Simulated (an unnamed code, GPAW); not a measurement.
# propane-1,3-dithiol between two Ir chains: relaxation, then transmission at several levels, part 2 of 4

Aim: the conductance of propane-1,3-dithiol between two Ir chains after relaxation, and whether geometry, basis or functional moves it most.

GPAW 26.7.0 and the unnamed code; unnamed-code plane waves; relaxation of the junction with the lead ends held; PAW set soft_1 (the session's first sound run).

So far. Step 2 (Relaxing the atoms): The relaxation lowered the energy of the cell by 3.84 eV.

**3. Plane waves, PBE**

A plane-wave run comes first: its basis does not favour the atoms, so it serves as the reference for the orbital bases.

This step: unnamed-code plane waves; Landauer transmission by layers, zero bias; PAW set soft_1 (unnamed code).

File input.yaml:

```yaml
crystal:
  lattice:
    - [12.0122902175, 0.0, 0.0]
    - [0.0, 12.5207548775, 0.0]
    - [0.0, 0.0, 40.439542093]
  atoms:
    - { symbol: Ir, position: [0.5, 0.5, 0.0284375129] }
    - { symbol: Ir, position: [0.5, 0.5, 0.0853125387] }
    - { symbol: Ir, position: [0.5, 0.5, 0.1421875645] }
    - { symbol: Ir, position: [0.5, 0.5, 0.1990625903] }
    - { symbol: Ir, position: [0.5, 0.5, 0.2559376161] }
    - { symbol: Ir, position: [0.5, 0.5, 0.3128126419] }
    - { symbol: Ir, position: [0.5728881804, 0.3604355381, 0.3419812424] }
    - { symbol: Ir, position: [0.5220482261, 0.324761782, 0.3944821226] }
    - { symbol: S, position: [0.6185921154, 0.2448395165, 0.4318603541] }
    - { symbol: H, position: [0.5809839843, 0.4005860276, 0.4671351992] }
    - { symbol: H, position: [0.724000987, 0.3625786159, 0.4674650167] }
    - { symbol: C, position: [0.6381180833, 0.3324848482, 0.4686231328] }
    - { symbol: H, position: [0.532448416, 0.2351693128, 0.4998448912] }
    - { symbol: C, position: [0.6181158517, 0.2661405823, 0.4999596653] }
    - { symbol: H, position: [0.6737364739, 0.1962285111, 0.5000368857] }
    - { symbol: C, position: [0.6371907268, 0.3324940182, 0.5313380127] }
    - { symbol: H, position: [0.7230690471, 0.3625074418, 0.5327331176] }
    - { symbol: H, position: [0.5800654681, 0.4006482544, 0.5326551595] }
    - { symbol: S, position: [0.6163876261, 0.2448448032, 0.5680602922] }
    - { symbol: Ir, position: [0.5204653907, 0.3257988707, 0.6053761969] }
    - { symbol: Ir, position: [0.5718094425, 0.3600782315, 0.6579329829] }
    - { symbol: Ir, position: [0.5, 0.5, 0.6871873581] }
    - { symbol: Ir, position: [0.5, 0.5, 0.7440623839] }
    - { symbol: Ir, position: [0.5, 0.5, 0.8009374097] }
    - { symbol: Ir, position: [0.5, 0.5, 0.8578124355] }
    - { symbol: Ir, position: [0.5, 0.5, 0.9146874613] }
    - { symbol: Ir, position: [0.5, 0.5, 0.9715624871] }
kpoints:
  mp_grid: { grid: [1, 1, 2] }
hamiltonian:
  xc: pbe
  pseudopotentials: { kind: paw, paw: { folder: soft_1 } }
scf:
  occupations: { method: fermi_dirac, width: 0.1 }
output:
  transmission:
    leads: [[0, 1]]
    e_range: [-2, 2]
    de: 0.025
    kmesh: [1, 1]
    reduced_basis: true
  write_potential: true
  write_density: true
  volumetric_format: npy
```

Command:

```sh
> dft run input.yaml --threads 4 --pin off --max-ram 8192MiB --backend cpu --events-out ev --progress --plain --runs-dir out
```

Numbers of over 12 decimals in the logs are rounded to 6 here.

The log of the run:

```text
Engine: dft, aarch64-unknown-linux-gnu
Pseudopotentials: kind: paw
Pseudopotential: Ir, paw, valence charge 17, recommended cutoff 420 eV (normal), soft_1/Ir.paw
Pseudopotential: S, paw, valence charge 6, recommended cutoff 420 eV (normal), soft_1/S.paw
Pseudopotential: H, paw, valence charge 1, recommended cutoff 420 eV (normal), soft_1/H.paw
Pseudopotential: C, paw, valence charge 4, recommended cutoff 420 eV (normal), soft_1/C.paw
Functional definition: PBE
  parameter kappa = 0.804
  parameter beta = 0.066725
  exchange = pbe_x(kappa = kappa, mu = beta*pi^2/3)
  correlation = pbe_c(beta = beta)
Crystal: 27 atoms, lattice volume = 6082.226 Å³
Basis set: ecut = 420 eV, 118715 PW (Γ)
Bands: 182, of which v1, the nominal top of the filled ones, is band 151 counted from 1 (150 counted from 0)
Symmetry: 1 space group operations
Space group: P1 (ITA 1), of the structure as read, at distance tolerance 1.8e-4 Å
k-points: 2
Non-local potential: Ir, projectors of the file, l = 0: 3, l = 1: 2, l = 2: 2, l = 3: 1
Non-local potential: S, projectors of the file, l = 0: 2, l = 1: 2, l = 2: 1
Non-local potential: H, projectors of the file, l = 0: 2, l = 1: 1
Non-local potential: C, projectors of the file, l = 0: 2, l = 1: 2, l = 2: 1
PAW form: soft (Blöchl's): semilocal exchange-correlation on the pseudo side does not see the compensation charge
PAW one-centre angular grid: Ir, 590 points (default); XC on 64 Gauss nodes
PAW one-centre angular grid: S, 110 points (default); XC on 64 Gauss nodes
PAW one-centre angular grid: H, 110 points (default); XC on 64 Gauss nodes
PAW one-centre angular grid: C, 110 points (default); XC on 64 Gauss nodes
Initial density: superposition of atomic densities (neutral atoms: chi_scale 0, normalization atom)
Initial wavefunctions: pseudopotential atomic-orbital guess
Functional: x = pbe(κ = 0.804, μ = 0.219515), c = pbe(β = 0.066725)
SCF iter   1: F=—  HF=-193595.291405 eV  |F-HF|=—  |Δ(HF+E_count)|=         —  Δρ=2.31e-2  dr2=6.65e1  ethr=3.10e-3  ⟨swp⟩=8.0  Hψ=1481  notcnv=0  defer=5
preconditioner: auto → LDOS  [metal: Δε(μ)=0.092 eV  Ē_g=4.942 eV  σ=0.100 eV  W_gap=0.23  n_scr=468 (ndim 8)  ℏωp=6.2 eV  f_vac=0.826  D(μ)=30.70/eV (n_scr^D=92)  β→1.0]
SCF iter   2: F=—  HF=-193591.138079 eV  |F-HF|=—  |Δ(HF+E_count)|=    4.15e0  Δρ=1.98e-2  dr2=5.68e1  ethr=3.10e-3  ⟨swp⟩=4.5  Hψ=981  notcnv=0  defer=6
SCF iter   3: F=—  HF=-193585.428448 eV  |F-HF|=—  |Δ(HF+E_count)|=    5.71e0  Δρ=3.63e-3  dr2=1.91e0  ethr=3.10e-3  ⟨swp⟩=3.0  Hψ=867  notcnv=0  defer=6
SCF iter   4: F=—  HF=-193585.307749 eV  |F-HF|=—  |Δ(HF+E_count)|=   1.21e-1  Δρ=1.33e-3  dr2=1.46e-1  ethr=6.33e-4  ⟨swp⟩=2.0  Hψ=450  notcnv=0  defer=6
SCF iter   5: F=—  HF=-193585.292836 eV  |F-HF|=—  |Δ(HF+E_count)|=   1.49e-2  Δρ=4.63e-4  dr2=3.51e-2  ethr=4.84e-5  ⟨swp⟩=2.5  Hψ=529  notcnv=0  defer=6
SCF iter   6: F=—  HF=-193585.296547 eV  |F-HF|=—  |Δ(HF+E_count)|=   3.71e-3  Δρ=2.78e-4  dr2=7.03e-3  ethr=1.16e-5  ⟨swp⟩=2.0  Hψ=360  notcnv=0  defer=6
SCF iter   7: F=—  HF=-193585.296355 eV  |F-HF|=—  |Δ(HF+E_count)|=   1.92e-4  Δρ=6.38e-5  dr2=4.13e-4  ethr=2.33e-6  ⟨swp⟩=2.0  Hψ=430  notcnv=0  defer=6
SCF iter   8: F=—  HF=-193585.296454 eV  |F-HF|=—  |Δ(HF+E_count)|=   9.88e-5  Δρ=3.26e-5  dr2=1.26e-4  ethr=1.37e-7  ⟨swp⟩=2.0  Hψ=468  notcnv=0  defer=6
SCF iter   9: F=—  HF=-193585.296508 eV  |F-HF|=—  |Δ(HF+E_count)|=   5.45e-5  Δρ=1.51e-5  dr2=2.45e-5  ethr=4.18e-8  ⟨swp⟩=2.0  Hψ=397  notcnv=0  defer=6
SCF iter  10: F=—  HF=-193585.298551 eV  |F-HF|=—  |Δ(HF+E_count)|=   2.04e-3  Δρ=8.38e-6  dr2=8.35e-6  ethr=8.12e-9  ⟨swp⟩=2.0  Hψ=414  notcnv=0  defer=6
SCF iter  11: F=—  HF=-193585.298553 eV  |F-HF|=—  |Δ(HF+E_count)|=   1.79e-6  Δρ=4.56e-6  dr2=2.45e-6  ethr=2.77e-9  ⟨swp⟩=2.0  Hψ=363  notcnv=0  defer=6
SCF iter  12: F=—  HF=-193585.298554 eV  |F-HF|=—  |Δ(HF+E_count)|=   7.73e-7  Δρ=1.67e-6  dr2=3.29e-7  ethr=8.10e-10  ⟨swp⟩=1.5  Hψ=364  notcnv=0  defer=6
SCF iter  13: F=-193585.298554 eV  HF=-193585.298554 eV  |F-HF|=3.04e-8  |Δ(HF+E_count)|=   3.52e-7  Δρ=6.85e-7  dr2=5.00e-8  ethr=3.31e-11  ⟨swp⟩=16.5  Hψ=1092  notcnv=0
SCF 1 converged in 13 iterations: F = -193585.298554 eV  dr2 = 5.00e-8
[...]
WARN: The output density's exchange-correlation potential varies sharply where the density is thin. Do not read a vacuum level from v_tot or v_xc, or from such a field of the output density. On a cell that repeats whose density bears no net charge and no dipole along the vacuum's axis use v_es (v_loc + v_h of the components); under efield.dipole_correction with no amplitude use v_es + v_field, which holds any externa [...]
SCF converged after 13 iterations
Free energy (F): -193585.298554 eV
Harris-Foulkes:  -193585.298554 eV  (|F-HF|=3.04e-8)
Internal energy: -193583.810141 eV  (E = F + TS)
E sigma→0 (E₀):  -193584.554347 eV
Entropy (-TS):   -1.488413 eV (-55.126 meV/atom)
Fermi energy:    -4.099526 eV
--- Per-component energies (eV) ---
  E_band       = -9345.995870
  E_kinetic    = 9163.507870
  E_local      = -108551.306102  (includes V_loc(G=0)·N_el)
  E_nonlocal   = 3226.649227
  E_hartree    = 47900.739072
  E_xc         = -3990.820847
  E_vxc        = -4421.805265  (∫ρ·V_xc dr)
  E_paw        = -149779.918823  (= ΣΔE_a)
  E_vpaw       = -4564.522616  (= ΣTr[D̂ρ^β])
  E_aug_tail   = -0.000631  (compensation charges beyond the density's cutoff)
  E_ewald      = 8447.340092
  E_smearing   = -1.488413  (= −TS)
  E_closure    = 0.000000  (closes the sum)
  Σ components = -193585.298554   (vs F -193585.298554, Δ=0.00e0)
--- Band table (eV) ---
  k-point 0: bands = [... 147 lower, -4.2617, -4.1906, -4.1628, -4.1253, -4.0835, -4.0784, -4.0447, -3.9928, ... 27 higher]
  k-point 1: bands = [... 147 lower, -4.2686, -4.1839, -4.1623, -4.1236, -4.0884, -4.0793, -4.0361, -4.0204, ... 27 higher]
Error: transmission: the layers need 7.08 GiB and 6.97 GiB are left: raise the memory limit; a lower cutoff, a narrower range of energies or a smaller cross-section takes less, and so, most of all in a narrow cell, do fewer energies or wavevectors
```

It took 4.6 min on 4 threads of Arm Neoverse V1, shared host; peak memory 6.8 GiB.

The run ended with an error after its SCF cycle had converged; no result of it is taken.

The program's message: “Error: transmission: the layers need 7.08 GiB and 6.97 GiB are left: raise the memory limit; a lower cutoff, a narrower range of energies or a smaller cross-section takes less, and so, most of all in …”

**4. Double-zeta polarised basis**

The script solves lead and junction separately, takes H and S in the orbital basis, and joins semi-infinite leads through their self-energies; the dzp basis is the working standard.

This step: GPAW LCAO, PAW setups; Landauer transmission from Green's functions with principal layers (ASE), zero bias (GPAW 26.7.0).

File run.py:

```python
import json
import numpy as np
from ase import Atoms
from ase.transport.calculators import TransportCalculator
from gpaw import GPAW, FermiDirac
from gpaw.lcao.tools import get_lcao_hamiltonian
from scipy.linalg import eigh

# The junction with lead layers at both ends, along the third cell vector
device = Atoms(
    ['Ir', 'Ir', 'Ir', 'Ir', 'Ir', 'Ir', 'Ir', 'Ir', 'S', 'H', 'H', 'C', 'H', 'C', 'H', 'C', 'H', 'H', 'S', 'Ir', 'Ir', 'Ir', 'Ir', 'Ir', 'Ir', 'Ir', 'Ir'],
    positions=[
        [6.00615, 6.26038, 1.15000],
        [6.00615, 6.26038, 3.45000],
        [6.00615, 6.26038, 5.75000],
        [6.00615, 6.26038, 8.05000],
        [6.00615, 6.26038, 10.35000],
        [6.00615, 6.26038, 12.65000],
        [6.88170, 4.51293, 13.82956],
        [6.27099, 4.06626, 15.95268],
        [7.43071, 3.06558, 17.46423],
        [6.97895, 5.01564, 18.89073],
        [8.69691, 4.53976, 18.90407],
        [7.66526, 4.16296, 18.95090],
        [6.39592, 2.94450, 20.21350],
        [7.42499, 3.33228, 20.21814],
        [8.09312, 2.45693, 20.22126],
        [7.65412, 4.16308, 21.48707],
        [8.68572, 4.53887, 21.54348],
        [6.96791, 5.01642, 21.54033],
        [7.40423, 3.06564, 22.97210],
        [6.25198, 4.07925, 24.48114],
        [6.86874, 4.50845, 26.60651],
        [6.00615, 6.26038, 27.78954],
        [6.00615, 6.26038, 30.08954],
        [6.00615, 6.26038, 32.38954],
        [6.00615, 6.26038, 34.68954],
        [6.00615, 6.26038, 36.98954],
        [6.00615, 6.26038, 39.28954]],
    cell=[[12.01229, 0.0, 0.0], [0.0, 12.52075, 0.0], [0.0, 0.0, 40.43954]],
    pbc=True)

# One principal layer of the lead: the first 5 atoms of the device
lead = Atoms(
    ['Ir', 'Ir', 'Ir', 'Ir', 'Ir'],
    positions=[
        [6.00615, 6.26038, 1.15000],
        [6.00615, 6.26038, 3.45000],
        [6.00615, 6.26038, 5.75000],
        [6.00615, 6.26038, 8.05000],
        [6.00615, 6.26038, 10.35000]],
    cell=[[12.01229, 0.0, 0.0], [0.0, 12.52075, 0.0], [0.0, 0.0, 11.5]],
    pbc=True)

settings = dict(mode='lcao', basis='dzp', xc='PBE', h=0.2,
                occupations=FermiDirac(0.1), maxiter=250,
                mixer=dict(beta=0.1, nmaxold=8, weight=100.0),
                convergence=dict(density=0.0001))
energies = np.arange(-2, 2 + 1e-9, 0.025)
eta = 0.0001
n1, n2 = 1, 1
# k and -k transmit alike, so half of the mesh across the current serves
mesh = [(i, j) for i in range(n1) for j in range(n2) if (i, j) <= (-i % n1, -j % n2)]
weights = np.array([1 if (i, j) == (-i % n1, -j % n2) else 2 for i, j in mesh]) / (n1 * n2)

# [... helper functions left out ...]
fermi_lead = ground_state(lead, (1, 1, 10), 'lead.txt')
fermi_device = ground_state(device, (1, 1, 2), 'device.txt')
# [... loop over the mesh left out, but for ...]
        # Shift the lead onto the potential of the device's first layer
        shift = ((H[:, 0, 0] - H0[:, 0, 0]) / S0[0, 0]).real.mean()
# [...]
kT = 8.617333e-5 * 300
bias = [0.1, 0.2, 0.5, 1.0, 1.5, 2.0]
# [... integrals and printing left out ...]
```

Command:

```sh
> OMP_NUM_THREADS=1 OPENBLAS_NUM_THREADS=1 python run.py
```

The log of the run:

```text
basis functions: device 527, principal layer 135
Fermi level: lead -4.5781 eV, device -4.1812 eV; lead shifted by -0.0197 eV
largest coupling past the next layer 1.48e-06 eV, largest misfit of the first layer 0.244 eV
  E-E_F (eV)   T (one spin)  [channel counts left out]
    -2.000    9.4846e-02
    -1.975    6.2760e-02
    -1.950    4.0050e-02
    -1.925    2.5886e-02
    -1.900    1.7599e-02
    -1.875    1.2968e-02
    -1.850    1.0435e-02
    -1.825    9.2667e-03
    -1.800    9.1415e-03
    -1.775    1.0161e-02
    -1.750    1.3114e-02
    -1.725    2.0770e-02
    -1.700    4.4027e-02
    -1.675    1.3528e-01
    -1.650    4.5065e-01
    -1.625    5.8632e-01
[...]
1.825    4.4785e-02
     1.850    5.0030e-02
     1.875    5.8034e-02
     1.900    7.3058e-02
     1.925    1.6079e-01
     1.950    1.7713e-01
     1.975    1.5588e-01
     2.000    1.2728e-01
conductance at 300 K: 0.053554 G0 a cell; thermopower 1.601 uV/K
current from the zero-bias T(E) at 0.1 V: 0.42134 uA
current from the zero-bias T(E) at 0.2 V: 0.89058 uA
current from the zero-bias T(E) at 0.5 V: 3.4385 uA
current from the zero-bias T(E) at 1.0 V: 7.3495 uA
current from the zero-bias T(E) at 1.5 V: 13.248 uA
current from the zero-bias T(E) at 2.0 V: 22.003 uA
```

This step gave:

| Property | Result |
| --- | --- |
| conductance | 0.05355 G₀ |
| largest coupling past the next principal layer | 1.48e-6 eV |
| largest misfit of the first principal layer | 0.2436 eV |
| shift that aligns the lead | -0.01975 eV |
| basis functions of the junction | 527 |
| basis functions of a principal layer | 135 |
| transmission at the Fermi level (one spin) | 0.05104 |

One spin. Transmission, zone mean against energy, zero at the Fermi level:

| energy (eV) | transmission, zone mean |
| --- | --- |
| -2.0000 | 0.0948 |
| -1.7500 | 0.0131 |
| -1.6250 | 0.586 |
| -1.5000 | 0.00834 |
| -1.2500 | 0.0149 |
| -1.0000 | 0.464 |
| -0.7500 | 0.266 |
| -0.5000 | 0.165 |
| -0.2500 | 0.0821 |
| 0.0000 | 0.0510 |
| 0.2500 | 0.248 |
| 0.5000 | 0.0543 |
| 0.7000 | 0.103 |
| 0.7500 | 0.0996 |
| 1.0000 | 0.0794 |
| 1.2500 | 0.0446 |
| 1.5000 | 0.0310 |
| 1.7500 | 0.0361 |
| 1.9500 | 0.177 |
| 2.0000 | 0.127 |

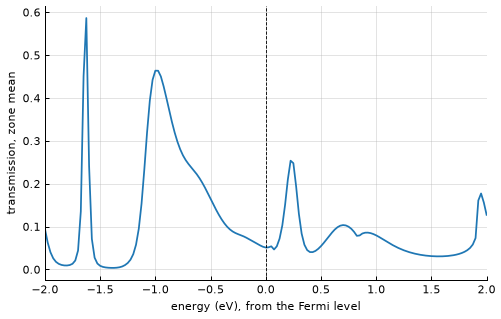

Transmission, zone mean against energy.

Not self-consistent under bias; the bias window is split evenly. The current through one cell, from the zero-bias transmission by bias:

| bias (V) | current through one cell, from the zero-bias transmission (μA) |
| --- | --- |
| 0.100 | 0.421 |
| 0.200 | 0.891 |
| 0.500 | 3.44 |
| 1.000 | 7.35 |
| 1.500 | 13.2 |
| 2.000 | 22.0 |

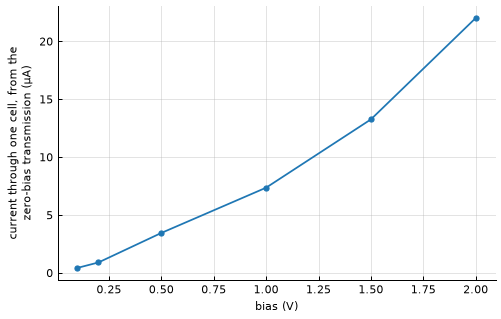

Current through one cell, from the zero-bias transmission, plotted against bias.

The transmission of the three most open eigenchannels by energy, zero at the Fermi level:

| energy (eV) | channel 1 | channel 2 | channel 3 |
| --- | --- | --- | --- |
| -2.000 | 0.0866 | 0.00788 | 3.3e-4 |
| -1.800 | 0.00796 | 0.00111 | 7.0e-5 |
| -1.600 | 0.241 | 1.7e-4 | 8.6e-6 |
| -1.400 | 0.00350 | 4.3e-5 | 1.9e-5 |
| -1.200 | 0.0351 | 3.8e-4 | 4.7e-5 |
| -1.000 | 0.463 | 6.1e-4 | 8.9e-5 |
| -0.800 | 0.294 | 0.00370 | 7.4e-5 |
| -0.600 | 0.206 | 0.00691 | 6.8e-5 |
| -0.400 | 0.109 | 0.00750 | 1.5e-4 |
| -0.200 | 0.0654 | 0.0109 | 6.6e-4 |
| 0.000 | 0.0449 | 0.00602 | 1.1e-4 |
| 0.200 | 0.205 | 0.00497 | 4.8e-7 |
| 0.400 | 0.0363 | 0.00411 | 3.1e-7 |
| 0.600 | 0.0858 | 1.6e-4 | 1.5e-7 |
| 0.800 | 0.0875 | 1.9e-5 | 4.5e-8 |
| 1.000 | 0.0794 | 5.5e-6 | 9.6e-9 |
| 1.200 | 0.0501 | 2.9e-6 | 5.4e-8 |
| 1.400 | 0.0341 | 2.3e-6 | 2.4e-7 |
| 1.600 | 0.0305 | 2.7e-6 | 9.7e-7 |
| 1.800 | 0.0410 | 7.5e-6 | 1.3e-6 |
| 2.000 | 0.127 | 4.4e-12 | 4.4e-12 |

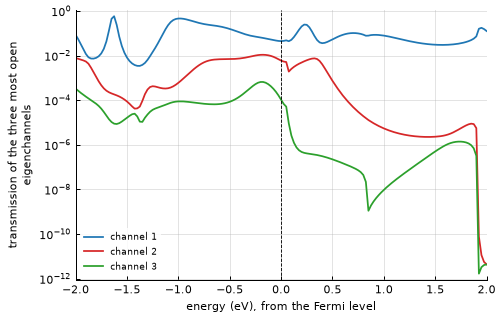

Transmission of the three most open eigenchannels, plotted against energy.

Couplings past the next layer reach 1.5e-6 eV, small enough to drop; the matrix elements of the cell's first layer differ from the bulk lead's by up to 0.24 eV. That layer keeps its own values in the calculation, and only beyond it is the lead taken as perfect. The Fermi levels of lead and junction count from different zeros of potential, one for each periodic cell; with both set to zero, the small remaining shift is what aligns them. Without spin-orbit coupling, which is large for these atoms, channel counts and T are those of the scalar-relativistic bands. By hand: G = 0.05355 × 77.48 μS = 4.15 μS, a resistance of 241 kΩ; at 0.1 V a linear junction would pass 0.415 μA, and the integral over the bias window gives 0.421 μA.

(Part 2 of 4 ends here.)

[Logs are printed without paths, hosts, clocks, repeated set-up lines and the standing remarks that a program may print on its own settings, such as how far it seeks lower states.]

[Hosts, paths, dates, database ids (printed as entryN), source tags and the programs' standing remarks are cut or masked in the printed files.]
